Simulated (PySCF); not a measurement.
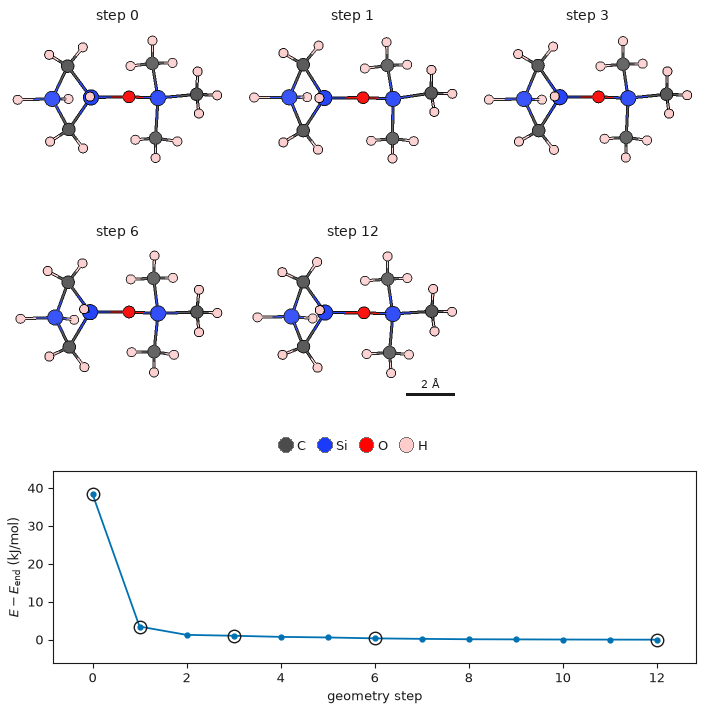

Frames of a relaxation of C₅H₁₆OSi₃, marked on the history of the run. A ball-and-stick model, seen face on.

The start comes from GFN2-xTB. Its atoms were then displaced at random by about 0.01 Å.

These are results of PBE0-D3(BJ)/def2-SVP geometry optimisation, gas phase (PySCF 2.14.0, density-fitted response routines), not measurements. 

**What happens along the run?**

The atom that moves furthest after the best rigid fit is an H atom (0.43 Å). By element the largest moves are H 0.43 Å, Si 0.19 Å, C 0.10 Å, O 0.07 Å. Among the contacts that change: C–Si 1.926 → 1.875 Å, C–H 1.051 → 1.101 Å, C–Si 1.911 → 1.869 Å, H–Si 1.453 → 1.493 Å. Bond angles that change, for instance: Si–C–Si 92.1° → 87.3°, C–Si–H 120.7° → 115.9°, O–Si–H 103.3° → 107.5°. After 12 geometry steps the energy has fallen by 38.4 kJ/mol. The run took 12 min on 1 thread of Arm Neoverse N1, on a shared host. From step 0 to 1: an H atom moves most (0.24 Å), energy −34.9 kJ/mol. From step 1 to 3: H atoms move most (0.11 Å), energy −2.43 kJ/mol. From step 3 to 6: an H atom moves most (0.20 Å), energy −0.69 kJ/mol. From step 6 to 12: H atoms move most (0.16 Å), energy −0.35 kJ/mol.
